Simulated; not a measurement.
# Y2NS2 MXene monolayer in a perpendicular field

What dipole does a perpendicular field induce in the Y2NS2 MXene monolayer? A positive field points along +c.

Calculated with an electronic-structure code; plane-wave DFT, r2SCAN-D4, built-in PAW.

## Step 1: Set-up

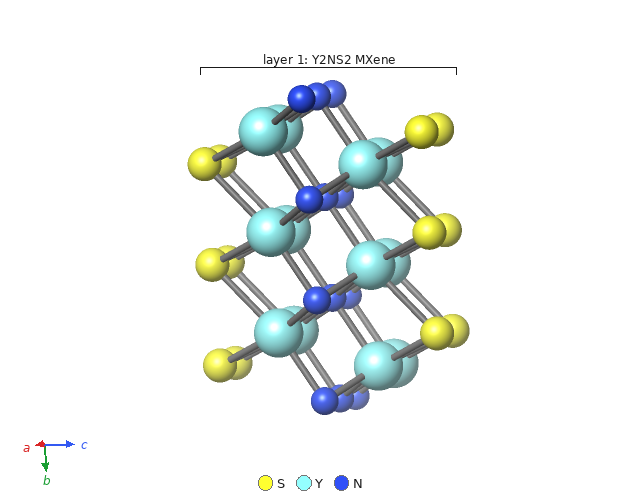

The starting structure, seen from the side, with the c axis across the page (sulfur yellow, yttrium teal, nitrogen blue). 2×3×1 cells are drawn. Some periodic images of atoms are drawn too.

The cell holds 5 atoms: 2 S, 2 Y and 1 N. Its edges and angles: a = 3.406 Å, b = 3.406 Å, c = 44.161 Å, α = 90.0°, β = 90.0°, γ = 120.0°. Vacuum lies along c.

Coordinates:

```cif
data_structure
_symmetry_space_group_name_H-M 'P 1'
_symmetry_Int_Tables_number 1
_cell_length_a 3.4063
_cell_length_b 3.4063
_cell_length_c 44.1611
_cell_angle_alpha 90.000
_cell_angle_beta 90.000
_cell_angle_gamma 120.000
_cell_volume 443.74
loop_
_atom_site_label
_atom_site_type_symbol
_atom_site_fract_x
_atom_site_fract_y
_atom_site_fract_z
_atom_site_occupancy
S1 S 0.33333 0.66667 0.42571 1
Y2 Y 0.66667 0.33333 0.46957 1
N3 N 0.00000 0.00000 0.50000 1
Y4 Y 0.33333 0.66667 0.53043 1
S5 S 0.66667 0.33333 0.57429 1
```

## Step 2: Relaxing the slab

The starting cell is a guess, so the in-plane lattice and the atoms are relaxed first, with the slab cut off from its images along the normal.

File input.yaml:

```yaml
crystal:
  lattice:
    - [3.40626, 0.0, 0.0]
    - [-1.70313, 2.9499076919, 0.0]
    - [0.0, 0.0, 44.1610554266]
  atoms:
    - { symbol: S, position: [0.3333333333, 0.6666666667, 0.4257144631] }
    - { symbol: "Y", position: [0.6666666667, 0.3333333333, 0.4695655044], spin: 1.0 }
    - { symbol: "N", position: [0.0, 0.0, 0.5] }
    - { symbol: "Y", position: [0.3333333333, 0.6666666667, 0.5304344956], spin: 1.0 }
    - { symbol: S, position: [0.6666666667, 0.3333333333, 0.5742855369] }
  periodic: [true, true, false]
magnetization:
  spin_polarized: true
kpoints:
  mp_grid: { grid: [12, 12, 1] }
hamiltonian:
  xc: r2scan
  dispersion: d4
scf:
  occupations: { method: fermi_dirac, width: 0.05 }
  convergence: { dr2_threshold: 1.0e-09 }
relax:
  f_tol: 0.004
  max_steps: 90
  cell: {}
output:
  write_potential: true
  write_density: true
  volumetric_format: npy
```

On the command line:

```
$ dft run input.yaml --threads 4 --pin off --max-ram 12288MiB --backend cpu --events-out ev --progress --plain --runs-dir out
```

Numbers of over 12 decimals in the logs are rounded to 6 here.

Output:

```text
Warning: relax.cell: scf.convergence.dr2_threshold = 1e-9 eV is looser than the 1.82303070341e-10 eV advised for a relaxation that steers and ends on the stress (1e-10 eV for each atom of the cell: 5, times the square of relax.cell.stress_2d_tol = 0.05 N/m over 16.6 Å (the atoms' height at the walk's start and 5 Å past either face), 3.019e-2 GPa, over a crystal's default 0.05). What an SCF threshold leaves in a stress goes as its square root, and in the free energy as the threshold itself, and one threshold admits the most on a small cell: [figures from the program's tests cut] Set scf.convergence.dr2_threshold to 1.82303070341e-10 eV or tighter. [rest of the remark cut]
Engine: dft, aarch64-unknown-linux-gnu
Pseudopotentials: kind: paw
Pseudopotential: S, paw, valence charge 6, recommended cutoff 500 eV (meta_gga), S.paw
Pseudopotential: Y, paw, valence charge 11, recommended cutoff 500 eV (meta_gga), Y.paw
Pseudopotential: N, paw, valence charge 5, recommended cutoff 500 eV (meta_gga), N.paw
Functional definition: r2SCAN
  parameter k0 = 0.174
  parameter k1 = 0.065
  parameter a1 = 4.9479
  exchange = r2scan_x(k0 = k0, k1 = k1, a1 = a1)
  correlation = r2scan_c
Crystal: 5 atoms, lattice volume = 443.737 Å³
Basis set: ecut = 500 eV, 11333 PW (Γ), exchange–correlation on 100×100×1296 points (64 copies of the dense FFT grid, shifted against one another)
Bands: 26, of which v1, the nominal top of the filled ones, is band 20 counted from 1 (19 counted from 0)
Symmetry: 12 space group operations
Space group: P-3m1 (ITA 164), of the structure as read, at distance tolerance 7.6e-5 Å
Magnetic group: BNS 164.85 (UNI 1315), of the structure as read, at distance tolerance 7.6e-5 Å
k-points: 19 of 144
Non-local potential: S, projectors of the file, l = 0: 2, l = 1: 2, l = 2: 2
Non-local potential: Y, projectors of the file, l = 0: 3, l = 1: 2, l = 2: 2, l = 3: 1
Non-local potential: N, projectors of the file, l = 0: 2, l = 1: 2, l = 2: 1
PAW form: soft (Blöchl's): semilocal exchange-correlation on the pseudo side does not see the compensation charge
PAW frozen core: S, regenerated for the run's functional (the file was generated under x = pbe(κ = 0.804, μ = 0.219515), c = pbe(β = 0.066725))
PAW frozen core: Y, regenerated for the run's functional (the file was generated under x = pbe(κ = 0.804, μ = 0.219515), c = pbe(β = 0.066725))
PAW frozen core: N, regenerated for the run's functional (the file was generated under x = pbe(κ = 0.804, μ = 0.219515), c = pbe(β = 0.066725))
PAW one-centre angular grid: S, 302 points (default); XC on 160 Gauss nodes
PAW one-centre angular grid: Y, 590 points (default); XC on 160 Gauss nodes
PAW one-centre angular grid: N, 302 points (default); XC on 160 Gauss nodes
Initial density: superposition of atomic densities (neutral atoms: chi_scale 0, normalization atom)
Starting moments: Σ|m| = 2 μB on 2 of 5 sites
Initial wavefunctions: pseudopotential atomic-orbital guess
Functional: x = r2scan, c = r2scan; τ floored in thin density (d = 2e-4 eV/Å³)
SCF iter   1: F=—  HF=-9925.209218 eV  |F-HF|=—  |Δ(HF+E_count)|=         —  Δρ=2.22e-2 (↑2.17e-2 ↓2.22e-2)  dr2=1.31e1  dr2_τ=2.58e-1  dr2_m=1.52e-1  M=0.391 μB ∫|m|=0.604 μB  β_m=0.37  ethr=3.10e-3  ⟨swp⟩=12.6  Hψ=7533  notcnv=0
Mixer restart at iter 1: flushing history
preconditioner: auto → LDOS  [metal: Δε(μ)=0.049 eV  Ē_g=8.539 eV  σ=0.050 eV  W_gap=0.24  n_scr=24 (ndim 8)  ℏωp=8.1 eV  f_vac=0.759  D(μ)=2.97/eV (n_scr^D=14)]
spin=Collinear: LDOS preconditioning applied to the charge; magnetization (m = ρ↑ − ρ↓) channel mixes plain (no charge-response kernel on spin).
SCF iter   2: F=—  HF=-9922.974409 eV  |F-HF|=—  |Δ(HF+E_count)|=    2.23e0  Δρ=8.86e-3 (↑8.86e-3 ↓8.44e-3)  dr2=1.50e0  dr2_τ=5.52e-2  dr2_m=7.32e-2  M=0.244 μB ∫|m|=0.498 μB  β_m=0.36  ethr=3.10e-3  ⟨swp⟩=4.6  Hψ=2595  notcnv=0  defer=45  κ⁻¹=1.0e0(r=1)
SCF iter   3: F=—  HF=-9923.015515 eV  |F-HF|=—  |Δ(HF+E_count)|=   4.11e-2  Δρ=5.93e-3 (↑5.93e-3 ↓5.12e-3)  dr2=3.78e-1  dr2_τ=3.38e-3  dr2_m=2.58e-2  M=0.142 μB ∫|m|=0.368 μB  β_m=0.36  ethr=3.10e-3  ⟨swp⟩=3.3  Hψ=2154  notcnv=0  defer=45  κ⁻¹=3.2e-2(r=2)
SCF iter   4: F=—  HF=-9923.128495 eV  |F-HF|=—  |Δ(HF+E_count)|=   1.13e-1  Δρ=3.59e-3 (↑3.59e-3 ↓3.07e-3)  dr2=1.74e-1  dr2_τ=1.01e-3  dr2_m=8.96e-3  M=0.098 μB ∫|m|=0.278 μB  β_m=0.30  ethr=9.70e-4  ⟨swp⟩=2.8  Hψ=1674  notcnv=0  defer=45  κ⁻¹=4.6e-3(r=3)
SCF iter   5: F=—  HF=-9923.208651 eV  |F-HF|=—  |Δ(HF+E_count)|=         —  Δρ=1.19e-3 (↑1.19e-3 ↓1.02e-3)  dr2=9.50e-3  dr2_τ=1.67e-4  dr2_m=2.29e-3  M=0.019 μB ∫|m|=0.090 μB  β_m=0.30  ethr=4.46e-4  ⟨swp⟩=3.3  Hψ=2138  notcnv=0  defer=45  κ⁻¹=4.6e-3(r=3)
SCF iter   6: F=—  HF=-9923.210084 eV  |F-HF|=—  |Δ(HF+E_count)|=   1.43e-3  Δρ=7.69e-4 (↑7.69e-4 ↓7.25e-4)  dr2=4.99e-3  dr2_τ=5.31e-5  dr2_m=1.16e-3  M=0.021 μB ∫|m|=0.084 μB  β_m=0.30  ethr=2.44e-5  ⟨swp⟩=2.9  Hψ=1989  notcnv=0  defer=45  κ⁻¹=1.1e-4(r=4)
SCF iter   7: F=—  HF=-9923.213281 eV  |F-HF|=—  |Δ(HF+E_count)|=   3.20e-3  Δρ=2.97e-4 (↑2.82e-4 ↓2.97e-4)  dr2=3.51e-4  dr2_τ=1.29e-5  dr2_m=2.52e-4  M=0.013 μB ∫|m|=0.039 μB  β_m=1.00  ethr=1.28e-5  ⟨swp⟩=3.3  Hψ=2222  notcnv=0  defer=45  κ⁻¹=1.8e-5(r=5)
SCF iter   8: F=—  HF=-9923.213710 eV  |F-HF|=—  |Δ(HF+E_count)|=   4.29e-4  Δρ=1.48e-4 (↑1.30e-4 ↓1.48e-4)  dr2=1.29e-4  dr2_τ=5.46e-6  dr2_m=4.68e-5  M=0.011 μB ∫|m|=0.024 μB  β_m=1.00  ethr=8.99e-7  ⟨swp⟩=3.4  Hψ=2200  notcnv=0  defer=45  κ⁻¹=1.7e-5(r=6)
SCF iter   9: F=—  HF=-9923.213889 eV  |F-HF|=—  |Δ(HF+E_count)|=   1.79e-4  Δρ=4.09e-5 (↑4.06e-5 ↓4.09e-5)  dr2=1.83e-5  dr2_τ=3.03e-7  dr2_m=5.86e-7  M=0.007 μB ∫|m|=0.010 μB  β_m=1.00  ethr=3.30e-7  ⟨swp⟩=3.0  Hψ=2120  notcnv=0  defer=45  κ⁻¹=1.6e-6(r=7)
SCF iter  10: F=—  HF=-9923.213928 eV  |F-HF|=—  |Δ(HF+E_count)|=   3.94e-5  Δρ=2.22e-5 (↑1.84e-5 ↓2.22e-5)  dr2=6.28e-6  dr2_τ=9.03e-8  dr2_m=1.19e-7  M=0.006 μB ∫|m|=0.008 μB  β_m=1.00  ethr=4.69e-8  ⟨swp⟩=3.6  Hψ=2292  notcnv=0  defer=45  κ⁻¹=2.5e-7(r=8)
SCF iter  11: F=—  HF=-9923.213949 eV  |F-HF|=—  |Δ(HF+E_count)|=   2.13e-5  Δρ=6.93e-6 (↑6.33e-6 ↓6.93e-6)  dr2=3.79e-7  dr2_τ=1.23e-8  dr2_m=4.99e-8  M=0.005 μB ∫|m|=0.006 μB  β_m=1.00  ethr=1.61e-8  ⟨swp⟩=3.0  Hψ=2019  notcnv=0  defer=45  κ⁻¹=3.5e-7(r=8)
SCF iter  12: F=—  HF=-9923.213951 eV  |F-HF|=—  |Δ(HF+E_count)|=   1.46e-6  Δρ=4.42e-6 (↑3.56e-6 ↓4.42e-6)  dr2=1.15e-7  dr2_τ=3.68e-9  dr2_m=1.78e-8  M=0.005 μB ∫|m|=0.005 μB  β_m=1.00  ethr=9.72e-10  ⟨swp⟩=3.7  Hψ=2458  notcnv=0  defer=45  κ⁻¹=9.3e-7(r=8)
[...]
Basis set: ecut = 500 eV, 13385 PW (Γ), exchange–correlation on 120×120×1296 points (64 copies of the dense FFT grid, shifted against one another)
Initial wavefunctions: pseudopotential atomic-orbital guess (no wavefunctions were taken with the density)
iter 1 solved again at ethr=7.05e-8 eV; its pass at ethr=3.10e-3 eV (dr2=2.75e-5 eV) is discarded
SCF iter   1: F=—  HF=-9924.049279 eV  |F-HF|=—  |Δ(HF+E_count)|=         —  Δρ=8.33e-5 (↑8.33e-5 ↓8.33e-5)  dr2=1.54e-5  dr2_τ=2.53e-5  dr2_m=3.76e-13  M=0.000 μB ∫|m|=0.000 μB  β_m=0.30  ethr=7.05e-8  ⟨swp⟩=6.9  Hψ=12362  notcnv=0
spin=Collinear: LDOS preconditioning applied to the charge; magnetization (m = ρ↑ − ρ↓) channel mixes plain (no charge-response kernel on spin).
SCF iter   2: F=—  HF=-9924.049552 eV  |F-HF|=—  |Δ(HF+E_count)|=   2.72e-4  Δρ=5.83e-5 (↑5.83e-5 ↓5.83e-5)  dr2=7.33e-6  dr2_τ=2.49e-6  dr2_m=2.19e-13  M=0.000 μB ∫|m|=0.000 μB  β_m=0.39  ethr=3.94e-8  ⟨swp⟩=3.1  Hψ=2123  notcnv=0  κ⁻¹=1.0e0(r=1)
SCF iter   3: F=—  HF=-9924.049602 eV  |F-HF|=—  |Δ(HF+E_count)|=   4.99e-5  Δρ=2.58e-5 (↑2.58e-5 ↓2.58e-5)  dr2=1.44e-6  dr2_τ=4.80e-7  dr2_m=5.07e-14  M=0.000 μB ∫|m|=0.000 μB  β_m=1.00  ethr=1.88e-8  ⟨swp⟩=3.0  Hψ=1850  notcnv=0  κ⁻¹=1.3e-1(r=2)
SCF iter   4: F=—  HF=-9924.049620 eV  |F-HF|=—  |Δ(HF+E_count)|=   1.89e-5  Δρ=2.19e-6 (↑2.19e-6 ↓2.19e-6)  dr2=5.10e-8  dr2_τ=3.23e-9  dr2_m=1.18e-14  M=0.000 μB ∫|m|=0.000 μB  β_m=1.00  ethr=3.69e-9  ⟨swp⟩=3.0  Hψ=2020  notcnv=0  κ⁻¹=1.0e-3(r=3)
SCF iter   5: F=—  HF=-9924.049620 eV  |F-HF|=—  |Δ(HF+E_count)|=   2.18e-8  Δρ=9.69e-7 (↑9.69e-7 ↓9.67e-7)  dr2=1.58e-8  dr2_τ=3.16e-10  dr2_m=1.42e-14  M=0.000 μB ∫|m|=0.000 μB  β_m=0.79  ethr=1.31e-10  ⟨swp⟩=3.1  Hψ=2143  notcnv=0  κ⁻¹=2.6e-4(r=4)
SCF iter   6: F=—  HF=-9924.049620 eV  |F-HF|=—  |Δ(HF+E_count)|=   2.29e-9  Δρ=3.08e-7 (↑3.06e-7 ↓3.08e-7)  dr2=3.25e-9  dr2_τ=3.36e-11  dr2_m=3.83e-14  M=0.000 μB ∫|m|=0.000 μB  β_m=0.30  ethr=4.06e-11  ⟨swp⟩=2.7  Hψ=1865  notcnv=0  κ⁻¹=1.2e-5(r=5)
SCF iter   7: F=-9924.049620 eV  HF=-9924.049620 eV  |F-HF|=4.03e-9  |Δ(HF+E_count)|=   1.68e-8  Δρ=1.79e-7 (↑1.79e-7 ↓1.77e-7)  dr2=5.66e-10  dr2_τ=2.31e-11  dr2_m=6.22e-14  M=0.000 μB ∫|m|=0.000 μB  ethr=2.56e-12  ⟨swp⟩=11.4  Hψ=8044  notcnv=0
the starting moments were not kept: the SCF closed with an absolute magnetisation of 1.4e-7 μB, where they sum to 2 μB in size (2 sites). That is at most 0.1 of that sum. Measured as dr2_m measures the in/out step, that magnetisation stands 1.1e-15 eV from none, at or under the dr2_threshold of 1.0e-9 eV: it is no larger than a step whose dr2_m would equal this threshold.
SCF 8 converged in 7 iterations: F = -9924.049620 eV  dr2 = 5.66e-10
relax step   8: F+E_penalty+E_count = -9924.04962049 eV  Δ(F+E_penalty+E_count) = -6.374e-3 eV  max|allowed force component| = 3.777e-4 eV/Å  Δτ_max = 0.0000 Å  P = +0.039 N/m  Ω = 527.794 Å³  fix = [c, alpha, beta]  reactions: c +0.000 N/m  stress off target by 3.93e-2 N/m on what of the cell is left free  SCF on the basis re-selected at this cell (its energy is not comparable with the rows above)  (7 SCF iters)
basis re-selected at this cell: Δ(F+E_penalty+E_count) = -6.374e-3 eV, ΔP = +0.039 N/m vs the last step (what re-selecting the basis moved, of the pressure what is left beyond the Pulay correction that the steps carried, after the strain that the cell walked since its last selection, with what the two solves' SCF thresholds leave and, on support functions, any second-order correction that the steps lacked; it is no measure of the basis error at this ecutwfc). The dense FFT grid was sized anew with the basis: this SCF ran on 30×30×324 points, the steps before it on 25×25×324, so part of this shift can come from that change (see relax.cell in the input reference). [rest of the remark cut]
WARN: The output density's exchange-correlation potential varies sharply where the density is thin. Do not read a vacuum level from v_tot or v_xc, or from such a field of the output density. On a cell that repeats whose density bears no net charge and no dipole along the vacuum's axis use v_es (v_loc + v_h of the components); under efield.dipole_correction with no amplitude use v_es + v_field, which holds any externa [...]
SCF converged after 7 iterations
Stability not checked: this state was not tested for a lower state beside it, because the mixer in use, unlike msr1, does not test its closes by its own steps (another_mixer; see scf.mixing.algorithm and scf.lower_state_search)
Magnetization: 0.0000 μB (19.5000 up, 19.5000 down)
Absolute magnetization: 0.0000 μB (∫|ρ↑−ρ↓|, with the PAW one-centre terms)
Spin contamination: 0.0000 ħ² per cell (⟨S²⟩ above its minimum at these occupations)
Per-site moments (μB) at R_I (Å): [(-6.4550031534169755e-9, 1.087821), (5.762516102711133e-9, 1.054344), (4.696888144855998e-9, 1.054344), (5.762516140735687e-9, 1.054344), (-6.4550031615657765e-9, 1.087821)]
Free energy (F): -9924.049620 eV
Harris-Foulkes:  -9924.049620 eV  (|F-HF|=4.03e-9)
Internal energy: -9924.023054 eV  (E = F + TS)
E sigma→0 (E₀):  -9924.036337 eV
Entropy (-TS):   -0.026566 eV (-5.313 meV/atom)
Fermi energy:    -7.524893 eV
--- Per-component energies (eV) ---
  E_band       = -811.257379
  E_kinetic    = 952.985289
  E_local      = -102112.160429  (includes V_loc(G=0)·N_el)
  E_nonlocal   = 200.292170
  E_hartree    = 50478.788063
  E_xc         = -581.327868
  E_vxc        = -720.926710  (∫ρ·V_xc dr)
  E_paw        = -7030.103920  (= ΣΔE_a)
  E_vpaw       = -127.560977  (= ΣTr[D̂ρ^β])
  E_aug_tail   = 0.000025  (compensation charges beyond the density's cutoff)
  E_vtau       = 38.535201  (kinetic-family band-sum trace: ∫τ·v_τ [+ j·A + Jᵃ·Aᵃ] dr)
  E_ewald      = 48168.446037
  E_disp       = -0.385416  (pairwise vdW)
  E_core_change = -0.557005  (= ΣΔE_core)
  E_smearing   = -0.026566  (= −TS)
  E_closure    = 0.000000  (closes the sum)
  Σ components = -9924.049620   (vs F -9924.049620, Δ=0.00e0)
--- Forces (eV/Å), atoms counted from 1 ---
  atom   1  S      0.00000000     0.00000000     0.00011833
  atom   2  Y     -0.00000000    -0.00000000    -0.00037775
  atom   3  N      0.00000000     0.00000000     0.00000000
  atom   4  Y      0.00000000     0.00000000     0.00037775
  atom   5  S      0.00000000    -0.00000000    -0.00011833
  max |Σ_I F_I| component: 5.78e-19 eV/Å
--- 2D stress c σ (N/m, compression-positive) ---
        0.039326       0.000000      -0.000000
       -0.000000       0.039326      -0.000000
       -0.000000      -0.000000       0.000000
  P = ½ c Tr σ = 0.0393 N/m
--- Band table (eV; the first three rows and the last of 38) ---
  k-point 0 ↑: bands = [... 16 lower, -7.8183, -7.4723, -7.0175, -7.0175, -3.5647, -3.5647, -3.1994, -2.4783, ... 2 higher]
  k-point 1 ↑: bands = [... 16 lower, -7.8294, -7.3618, -7.2319, -7.1211, -3.7182, -3.3995, -3.1708, -2.3090, ... 2 higher]
  k-point 2 ↑: bands = [... 16 lower, -8.1074, -7.8700, -7.3406, -7.2186, -4.1333, -2.9949, -2.9942, -2.1826, ... 2 higher]
  k-point 18 ↓: bands = [... 16 lower, -8.4458, -8.4458, -8.2967, -8.2967, -3.0571, -3.0571, -2.5078, -1.0594, ... 2 higher]
  the weakly bound empty levels are not read free of the cell's end (no_gap_told)
--- Relaxed structure (7 steps of the walk, 7 accepted, 1 SCFs on fresh bases) ---
  F+E_penalty+E_count = -9924.04962049 eV   max|allowed force component| = 3.777e-4 eV/Å   (the final SCF, on the basis selected at the relaxed cell)
  cell:  # Å, volume = 527.7939 Å³
    - [3.714900, 0, 0]
    - [-1.857450, 3.217198, 0]
    - [0, 0, 44.1610554266]
  atoms:
    - { symbol: S, position: [0.333333, 0.666667, 0.433772] }
    - { symbol: Y, position: [0.666667, 0.333333, 0.468518] }
    - { symbol: N, position: [0, 0, 0.5] }
    - { symbol: Y, position: [0.333333, 0.666667, 0.531482] }
    - { symbol: S, position: [0.666667, 0.333333, 0.566228] }
```

The job ended after 2.8 min (4 threads of Arm Neoverse V2, shared host; peak memory 2.4 GiB; 11 min of CPU time).

The steps of the relaxation:

| step | energy less that of the first step (eV) | largest force component (eV/Å) | volume (Å³) |
| --- | --- | --- | --- |
| 1 | 0.0000 | 2.4099 | 443.74 |
| 2 | -0.5253 | 1.6487 | 485.18 |
| 3 | -0.8025 | 0.4732 | 523.55 |
| 4 | -0.8280 | 0.0647 | 523.76 |
| 5 | -0.8292 | 0.0118 | 526.03 |
| 6 | -0.8293 | 0.0078 | 527.82 |
| 7 | -0.8293 | 0.0001 | 527.79 |
| 8* | -0.8357 | 0.0004 | 527.79 |

Relaxation steps marked * repeat the geometry before them on a plane-wave basis chosen anew for their cell, so energy and pressure can jump there.

The run keeps the 12 symmetry operations that it works with, so distortions that break them were not tested.

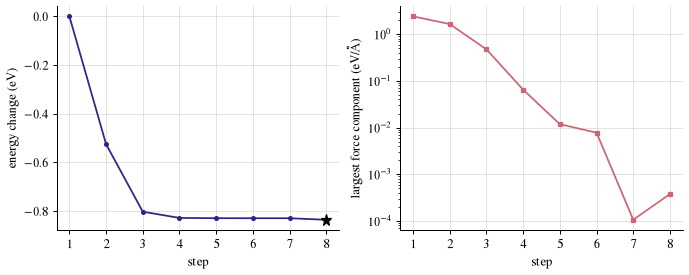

Energy and largest force along the relaxation. Stars mark steps on a basis chosen anew.

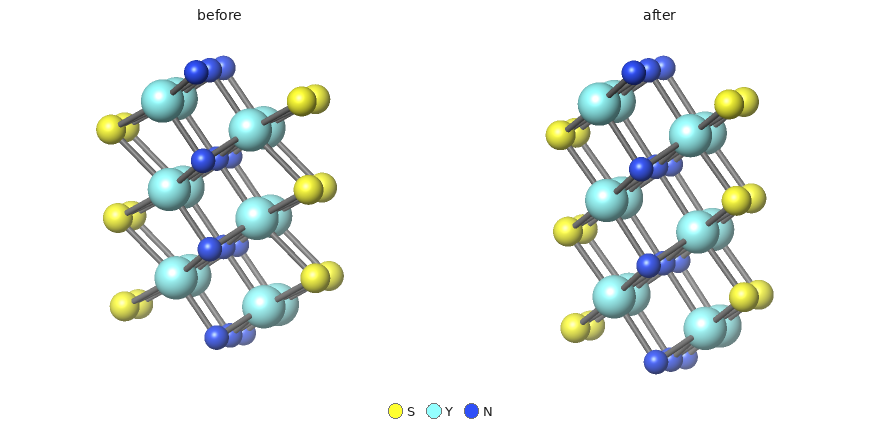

Before and after, at one scale.

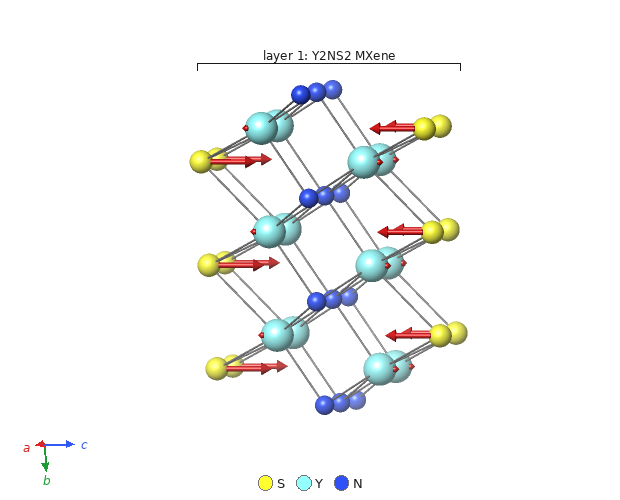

Displacements in the relaxation, exaggerated, measured against the changing cell; the longest in the cell stands for 0.36 Å. 2×3×1 cells are drawn. Some periodic images of atoms are drawn too.

| cell as run | before | after | change |
| --- | --- | --- | --- |
| a (Å) | 3.406 | 3.715 | +9.1 % |
| b (Å) | 3.406 | 3.715 | +9.1 % |

The atoms that moved most (Å, along periodic axes as changes of fractional coordinates times the final cell, across vacuum about the mean position):

| atom | dx | dy | dz | length |
| --- | --- | --- | --- | --- |
| S1 | 0.000 | 0.000 | 0.356 | 0.356 |
| S5 | 0.000 | 0.000 | -0.356 | 0.356 |
| Y4 | 0.000 | 0.000 | 0.046 | 0.046 |
| Y2 | 0.000 | 0.000 | -0.046 | 0.046 |

The relaxed structure:

```xyz
5
Lattice="3.7149 0.0000 0.0000 -1.8575 3.2172 0.0000 0.0000 0.0000 44.1611" Properties=species:S:1:pos:R:3
S     0.0000    2.1448   19.1558
Y     1.8575    1.0724   20.6902
N     0.0000    0.0000   22.0805
Y     0.0000    2.1448   23.4708
S     1.8575    1.0724   25.0052
```

Numbers from this step:

- energy at zero smearing: -9924.0363 eV

The lattice constant a goes from 3.406 to 3.715 Å.

(Part 1 of 3 ends here.)

[Logs are printed without paths, hosts, clocks, repeated set-up lines and the standing remarks that a program may print on its own settings, such as how far it seeks lower states.]

[Hosts, paths, dates, database ids (printed as entryN), source tags and the programs' standing remarks are cut or masked in the printed files.]

[Maps of the electrostatic potential energy from the program leave out the sawtooth potential of an applied field or a dipole correction, so their vacuum need not be flat; planar profiles and work functions include it.]
